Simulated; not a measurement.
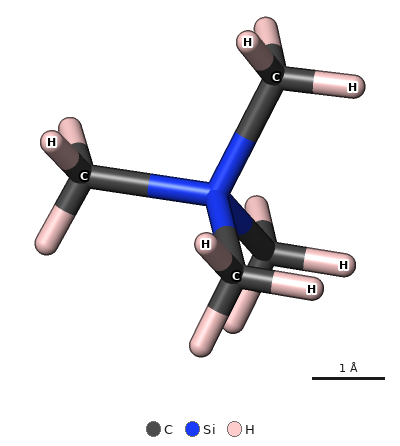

Figure 1. The structure as given in the input (stick view, seen at a tilt).

## Run report: C$_{4}$H$_{12}$Si (charge +1), geometry relaxation (part 1 of 2)

The run: geometry relaxation of C$_{4}$H$_{12}$Si, charge +1, multiplicity 2. Method and program: B3LYP/def2-SVP, UKS.

The geometry comes from this level: PBE0-D4/def2-TZVP. Figures and captions count atoms from 1; the log counts them from 0 in places.

Input file
```yaml
crystal:
  periodic: [false, false, false]
  atoms:
    - {symbol: C, position_ang: [-0.369270, 0.858680, -1.626320]}
    - {symbol: Si, position_ang: [-0.000040, 0.000030, 0.000050]}
    - {symbol: C, position_ang: [1.621840, 0.640630, 0.691330]}
    - {symbol: C, position_ang: [0.128820, -1.849550, -0.284830]}
    - {symbol: C, position_ang: [-1.381400, 0.350260, 1.219860]}
    - {symbol: H, position_ang: [-0.449460, 1.940930, -1.492250]}
    - {symbol: H, position_ang: [-1.311550, 0.505580, -2.054230]}
    - {symbol: H, position_ang: [0.420030, 0.671710, -2.359630]}
    - {symbol: H, position_ang: [1.865720, 0.155310, 1.640370]}
    - {symbol: H, position_ang: [1.576460, 1.718340, 0.870620]}
    - {symbol: H, position_ang: [2.447590, 0.452770, -0.000420]}
    - {symbol: H, position_ang: [0.343320, -2.378710, 0.647710]}
    - {symbol: H, position_ang: [0.928170, -2.085290, -0.992750]}
    - {symbol: H, position_ang: [-0.803640, -2.252680, -0.689400]}
    - {symbol: H, position_ang: [-2.341810, -0.012860, 0.843790]}
    - {symbol: H, position_ang: [-1.193700, -0.138250, 2.179960]}
    - {symbol: H, position_ang: [-1.481050, 1.423130, 1.406160]}
basis:
  gaussian:
    orbitals: def2-SVP
total_charge: 1
magnetization:
  spin_polarized: true
  initial_magnetization: 1
hamiltonian:
  xc: {name: B3LYP}
relax: {}
```

Launch command:
```bash
dft run run.yaml --threads 1 --pin off --max-ram 3480MiB --events-out events.jsonl --progress --plain --runs-dir runs
```

Log
```
The last accepted step is kept in runs//last_step.txt (removed where the run ends without a failure and the disk answers)
Functional definition: B3LYP
  name "B3LYP"
  parameter a0 = 0.2
  parameter ax = 0.72
  parameter ac = 0.81
  exchange = (1 - a0 - ax)*slater_x + ax*b88_x + a0*exact_x
  correlation = (1 - ac)*vwn_rpa_c + ac*lyp_c
1484 factors; integrals over basis functions are off by at most 3.8e-4 eV
mean field evaluation 1: about -12188.6362 eV, gradient 6.3e1 eV
mean field evaluation 2: about -12182.5716 eV, gradient 6.6e1 eV
mean field evaluation 4: about -12206.9694 eV, gradient 1.2e1 eV
mean field evaluation 8: about -12207.8425 eV, gradient 3.9e-1 eV
mean field evaluation 16: about -12207.8474 eV, gradient 9.1e-3 eV
mean field evaluation 32: about -12207.5722 eV, gradient 4.3e0 eV
mean field -12207.84741422 eV, -448.6301176964 hartree, gradient 2.1e-5 eV, S^2 0.754054; 4 other end points of the search recorded, 0 dependent functions left out
the calculation of the forces begins
reference -12207.84771420 eV, -448.6301287203 hartree; 25, 24 occupied and 109, 110 virtual orbitals, 1484 factors
relax step   1: F+E_penalty+E_count = -12207.84741422 eV  Δ(F+E_penalty+E_count) = +0.000e0 eV  max|allowed force component| = 1.108e0 eV/Å  Δτ_max = 0.0000 Å  (150 SCF iters, accepted)
these checks for a lower state are left out or cut short: starts, cluster_reference, orbital_swaps, neighbouring_geometries, increment
1484 factors; integrals over basis functions are off by at most 3.9e-4 eV
mean field evaluation 64: about -12207.4307 eV, gradient 2.6e-1 eV
mean field -12208.25399143 eV, -448.6450591333 hartree, gradient 2.3e-5 eV, S^2 0.754114; 1 other end points of the search recorded, 0 dependent functions left out
[... from here on the field's lines of each further geometry are left out, up to the last ...]
relax step   2: F+E_penalty+E_count = -12208.25399143 eV  Δ(F+E_penalty+E_count) = -4.066e-1 eV  max|allowed force component| = 4.406e-1 eV/Å  Δτ_max = 0.1706 Å  (59 SCF iters, accepted)
relax step   3: F+E_penalty+E_count = -12208.27519689 eV  Δ(F+E_penalty+E_count) = -2.121e-2 eV  max|allowed force component| = 1.778e-1 eV/Å  Δτ_max = 0.0161 Å  (28 SCF iters, accepted)
relax step   4: F+E_penalty+E_count = -12208.27855424 eV  Δ(F+E_penalty+E_count) = -3.357e-3 eV  max|allowed force component| = 1.603e-2 eV/Å  Δτ_max = 0.0177 Å  (30 SCF iters, accepted)
relax step   5: F+E_penalty+E_count = -12208.27884770 eV  Δ(F+E_penalty+E_count) = -2.935e-4 eV  max|allowed force component| = 8.472e-3 eV/Å  Δτ_max = 0.0080 Å  (30 SCF iters, accepted)
relax step   6: F+E_penalty+E_count = -12208.27895892 eV  Δ(F+E_penalty+E_count) = -1.112e-4 eV  max|allowed force component| = 1.084e-2 eV/Å  Δτ_max = 0.0090 Å  (31 SCF iters, accepted)
relax step   7: F+E_penalty+E_count = -12208.27899378 eV  Δ(F+E_penalty+E_count) = -3.486e-5 eV  max|allowed force component| = 2.601e-2 eV/Å  Δτ_max = 0.0027 Å  (30 SCF iters, accepted)
relax step   8: F+E_penalty+E_count = -12208.27913284 eV  Δ(F+E_penalty+E_count) = -1.391e-4 eV  max|allowed force component| = 5.594e-2 eV/Å  Δτ_max = 0.0030 Å  (30 SCF iters, accepted)
relax step   9: F+E_penalty+E_count = -12208.27977217 eV  Δ(F+E_penalty+E_count) = -6.393e-4 eV  max|allowed force component| = 1.212e-1 eV/Å  Δτ_max = 0.0062 Å  (29 SCF iters, accepted)
relax step  10: F+E_penalty+E_count = -12208.28267002 eV  Δ(F+E_penalty+E_count) = -2.898e-3 eV  max|allowed force component| = 2.615e-1 eV/Å  Δτ_max = 0.0131 Å  (30 SCF iters, accepted)
relax step  11: F+E_penalty+E_count = -12208.29511293 eV  Δ(F+E_penalty+E_count) = -1.244e-2 eV  max|allowed force component| = 5.467e-1 eV/Å  Δτ_max = 0.0266 Å  (35 SCF iters, accepted)
relax step  12: F+E_penalty+E_count = -12208.33898456 eV  Δ(F+E_penalty+E_count) = -4.387e-2 eV  max|allowed force component| = 9.606e-1 eV/Å  Δτ_max = 0.0470 Å  (35 SCF iters, accepted)
relax step  13: F+E_penalty+E_count = -12208.42812874 eV  Δ(F+E_penalty+E_count) = -8.914e-2 eV  max|allowed force component| = 1.004e0 eV/Å  Δτ_max = 0.0594 Å  (38 SCF iters, accepted)
relax step  14: F+E_penalty+E_count = -12208.37514861 eV  Δ(F+E_penalty+E_count) = +5.298e-2 eV  max|allowed force component| = 1.693e0 eV/Å  Δτ_max = 0.1945 Å  (35 SCF iters, rejected (line search))
relax step  15: F+E_penalty+E_count = -12208.57014689 eV  Δ(F+E_penalty+E_count) = -1.420e-1 eV  max|allowed force component| = 4.709e-1 eV/Å  Δτ_max = 0.0938 Å  (36 SCF iters, accepted)
relax step  16: F+E_penalty+E_count = -12208.59767129 eV  Δ(F+E_penalty+E_count) = -2.752e-2 eV  max|allowed force component| = 5.594e-1 eV/Å  Δτ_max = 0.0956 Å  (32 SCF iters, accepted)
relax step  17: F+E_penalty+E_count = -12208.55848491 eV  Δ(F+E_penalty+E_count) = +3.919e-2 eV  max|allowed force component| = 1.313e0 eV/Å  Δτ_max = 0.1425 Å  (32 SCF iters, rejected (line search))
relax step  18: F+E_penalty+E_count = -12208.64623168 eV  Δ(F+E_penalty+E_count) = -4.856e-2 eV  max|allowed force component| = 2.124e-1 eV/Å  Δτ_max = 0.0693 Å  (31 SCF iters, accepted)
relax step  19: F+E_penalty+E_count = -12208.65819040 eV  Δ(F+E_penalty+E_count) = -1.196e-2 eV  max|allowed force component| = 1.737e-1 eV/Å  Δτ_max = 0.0745 Å  (28 SCF iters, accepted)
relax step  20: F+E_penalty+E_count = -12208.66599706 eV  Δ(F+E_penalty+E_count) = -7.807e-3 eV  max|allowed force component| = 1.337e-1 eV/Å  Δτ_max = 0.0602 Å  (30 SCF iters, accepted)
relax step  21: F+E_penalty+E_count = -12208.66743706 eV  Δ(F+E_penalty+E_count) = -1.440e-3 eV  max|allowed force component| = 2.177e-2 eV/Å  Δτ_max = 0.0226 Å  (28 SCF iters, accepted)
the calculation of the forces begins
reference -12208.66778353 eV, -448.6602657124 hartree; 25, 24 occupied and 109, 110 virtual orbitals, 1484 factors
relax step  22: F+E_penalty+E_count = -12208.66748489 eV  Δ(F+E_penalty+E_count) = -4.782e-5 eV  max|allowed force component| = 8.070e-3 eV/Å  Δτ_max = 0.0114 Å  (26 SCF iters, accepted)
```

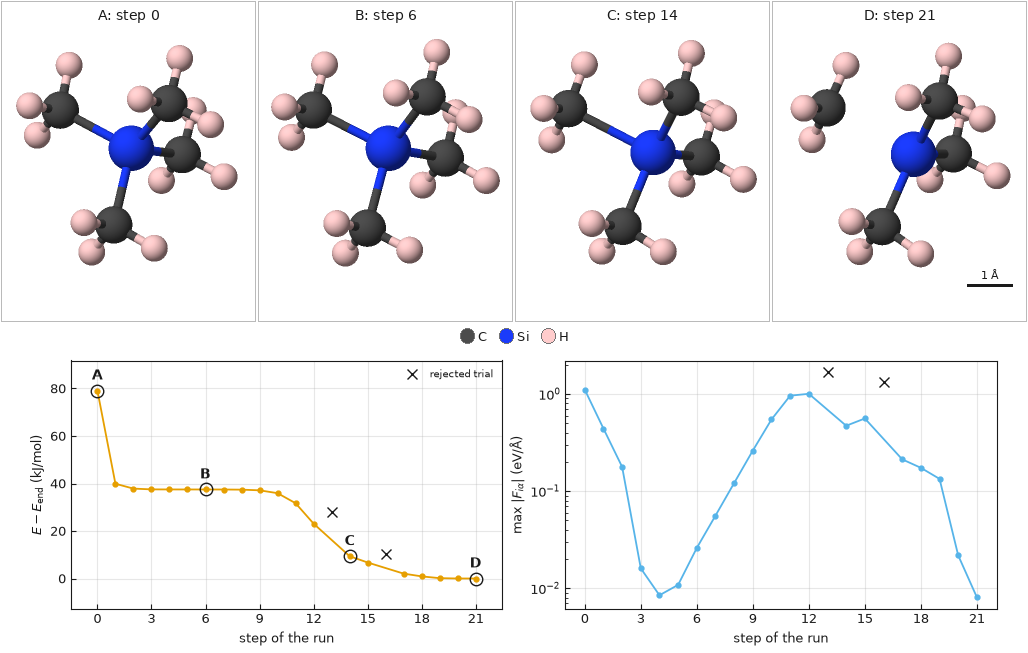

Figure 2. Frames of the relaxation (ball-and-stick view, seen at a tilt) above the curves, on which the letters mark them (the first geometry is step 0 here and step 1 in the log).

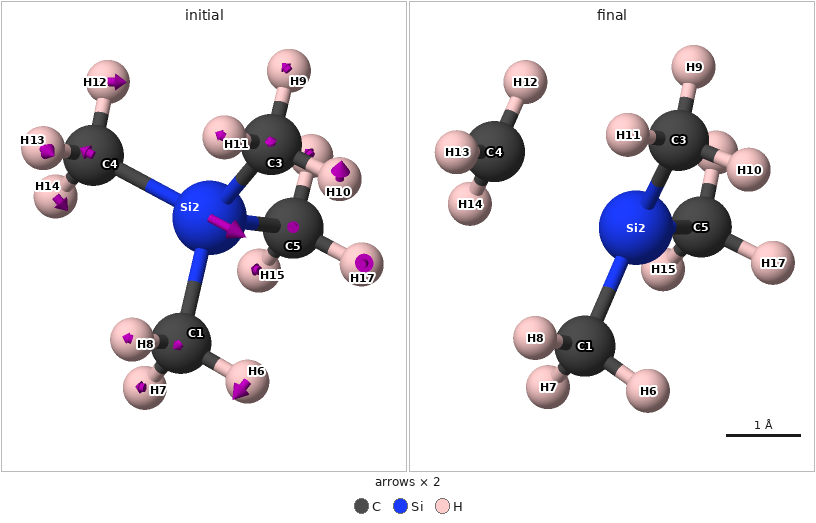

Figure 3. Before (left) and after (right) the relaxation, at one scale (ball-and-stick view, seen at a tilt). The pink arrows give the displacements, magnified 2 times. The atom that moves furthest after the best rigid fit is Si2 (0.30 Å). Largest moves by element: Si 0.30 Å, H 0.17 Å, C 0.11 Å. Among the contacts that change: Si2–C4 1.876 → 2.283 Å, C1–Si2 1.876 → 1.856 Å, C1–H6 1.093 → 1.108 Å, C1–H7 1.093 → 1.101 Å. Among the angles that change: H12–C4–H13 107.7° → 117.7°, C1–Si2–C3 109.5° → 117.3°, Si2–C1–H6 111.2° → 106.5°. After 21 geometry steps the energy has fallen by 79.1 kJ/mol. The largest force component goes from 1.1 to 0.0081 eV/Å. The line search rejected the trial steps at points 13, 16 (counted from 0) and went back. (Atoms are counted from 1 in the order of the input.)

```
1484 factors; integrals over basis functions are off by at most 3.9e-4 eV
mean field -12208.66748489 eV, -448.6602547375 hartree, gradient 1.4e-5 eV, S^2 0.752635; 1 other end points of the search recorded, 0 dependent functions left out
the calculation of the forces begins
reference -12208.66778353 eV, -448.6602657124 hartree; 25, 24 occupied and 109, 110 virtual orbitals, 1484 factors
Total energy: -12208.66778353 eV, -448.6602657124 hartree
Atom 0 at    -0.377966     0.839365    -1.692689 Å, force    -0.003343    -0.000856    -0.000546 eV/Å
Atom 1 at    -0.020410     0.292148     0.044813 Å, force     0.005888    -0.008070    -0.000066 eV/Å
Atom 2 at     1.684390     0.614552     0.705235 Å, force    -0.004081    -0.000475     0.001885 eV/Å
Atom 3 at     0.132008    -1.959433    -0.297508 Å, force     0.003751     0.002306    -0.002305 eV/Å
Atom 4 at    -1.425950     0.322739     1.257349 Å, force    -0.003926     0.004701    -0.000380 eV/Å
Atom 5 at    -0.475254     1.942976    -1.660903 Å, force    -0.002819     0.004098    -0.000576 eV/Å
Atom 6 at    -1.326122     0.437336    -2.080695 Å, force    -0.002073     0.003037     0.000521 eV/Å
Atom 7 at     0.438241     0.602732    -2.392012 Å, force     0.001838    -0.000761     0.003208 eV/Å
Atom 8 at     1.883753     0.085791     1.649632 Å, force     0.001073     0.001290     0.000069 eV/Å
Atom 9 at     1.738665     1.701032     0.917503 Å, force     0.001447     0.004122     0.001606 eV/Å
Atom 10 at     2.475640     0.383058    -0.023832 Å, force    -0.000481    -0.000106     0.000576 eV/Å
Atom 11 at     0.340871    -2.272098     0.731831 Å, force    -0.001695    -0.004116     0.002423 eV/Å
Atom 12 at     0.964547    -1.966651    -1.010160 Å, force     0.000059    -0.001898    -0.001132 eV/Å
Atom 13 at    -0.875423    -2.138070    -0.690080 Å, force    -0.002657    -0.004086     0.000763 eV/Å
Atom 14 at    -2.362440    -0.073352     0.836108 Å, force     0.002168    -0.000375    -0.000878 eV/Å
Atom 15 at    -1.192208    -0.200017     2.197253 Å, force     0.003633    -0.001291    -0.003681 eV/Å
Atom 16 at    -1.602313     1.387920     1.508176 Å, force     0.001219     0.002480    -0.001489 eV/Å
Dipole moment:     0.017284    -0.263928    -0.039961 e Å
```

Trajectory as extended XYZ (Å, eV, eV/Å), 13 of the 22 frames kept, from step=1 to step=22
```
17
Properties=species:S:1:pos:R:3:forces:R:3 step=1 energy=-12207.84741
C    -0.3693    0.8587   -1.6263   -0.9880  -0.0295  -0.9514
Si    0.0000    0.0000    0.0001   -0.0009   0.0014   0.0009
C     1.6218    0.6406    0.6913    0.7787  -0.2219   1.1078
C     0.1288   -1.8496   -0.2848    0.7752  -0.8519  -0.7471
C    -1.3814    0.3503    1.2199   -0.5646   1.1015   0.5888
H    -0.4495    1.9409   -1.4923   -0.0847   0.3339   0.5554
H    -1.3115    0.5056   -2.0542   -0.2264  -0.0137  -0.2068
H     0.4200    0.6717   -2.3596    0.4601  -0.4621   0.0108
H     1.8657    0.1553    1.6404    0.1673  -0.0571   0.2507
H     1.5765    1.7183    0.8706   -0.5276   0.3811   0.0406
H     2.4476    0.4528   -0.0004    0.0179  -0.4133  -0.5066
H     0.3433   -2.3787    0.6477    0.2254   0.2454   0.5623
H     0.9282   -2.0853   -0.9928    0.1789  -0.1818  -0.1705
H    -0.8036   -2.2527   -0.6894   -0.4942   0.3243  -0.2770
H    -2.3418   -0.0129    0.8438   -0.1587  -0.1652  -0.6115
H    -1.1937   -0.1383    2.1800    0.5615  -0.2438   0.2269
H    -1.4810    1.4231    1.4062   -0.1197   0.2526   0.1266
17
Properties=species:S:1:pos:R:3:forces:R:3 step=3 energy=-12208.27520
C    -0.5041    0.7930   -1.6655   -0.0128   0.0937  -0.1503
Si   -0.0001    0.0001    0.0000   -0.0007   0.0010   0.0006
C     1.6335    0.5588    0.8225    0.1548   0.0749   0.0443
C     0.2460   -1.8567   -0.3862   -0.0070  -0.1778  -0.0108
C    -1.3754    0.5048    1.2292   -0.1337   0.0074   0.1157
H    -0.5859    1.8767   -1.4699    0.0068  -0.0287   0.0081
H    -1.4552    0.4172   -2.0693    0.0117  -0.0243   0.0474
H     0.3153    0.5622   -2.3688   -0.0129   0.0001   0.0276
H     1.8497    0.0534    1.7748   -0.0470  -0.0178  -0.0210
H     1.5282    1.6446    0.9936   -0.0096  -0.0266  -0.0111
H     2.4302    0.3323    0.0923   -0.0292   0.0019   0.0090
H     0.4741   -2.3372    0.5815   -0.0079   0.0239  -0.0173
H     1.0564   -2.0606   -1.1007   -0.0047   0.0536   0.0091
H    -0.7144   -2.2068   -0.8036    0.0179   0.0211   0.0130
H    -2.3188    0.1294    0.7954    0.0302   0.0030   0.0007
H    -1.1294   -0.0004    2.1797    0.0042   0.0059  -0.0296
H    -1.4501    1.5892    1.3950    0.0399  -0.0113  -0.0353
```

Timing: the run behind this (17 atoms in its input) took 3.1 min (wall time) on one thread of Intel Xeon 6975P-C (Granite Rapids). The host was shared, and the program was a development build.
